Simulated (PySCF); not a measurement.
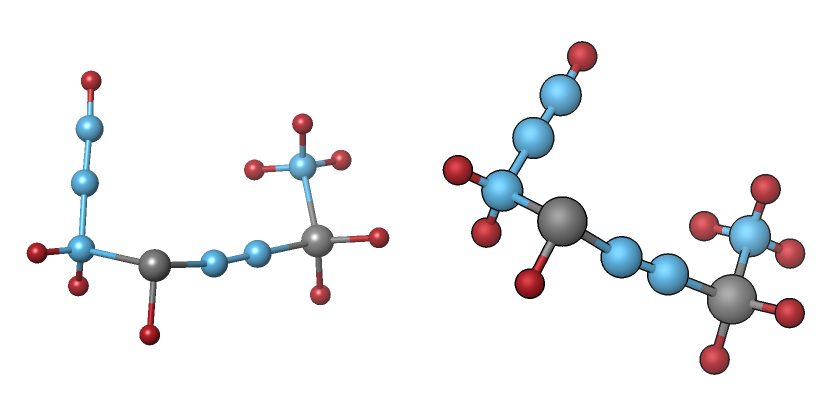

Both panels show the same species. Colours: carbon blue, phosphorus grey, hydrogen red.

Charge +1, singlet. The computed structure is the end point of a GFN2-xTB optimisation. No frequency run is at hand to confirm it as a minimum.

> Give the formula.

C6H9P2(+), 17 atoms: 6 carbon, 9 hydrogen and 2 phosphorus.

> Name some functional groups or characteristic bonds that it holds.

Among them: alkyne.

> What is the point group of this geometry?

C1.

> Does it have rings?

It has no ring.

Run time: the TDDFT CAM-B3LYP/def2-SVPD run behind this (17 atoms in its input) took 79 s on one thread (processor not recorded).
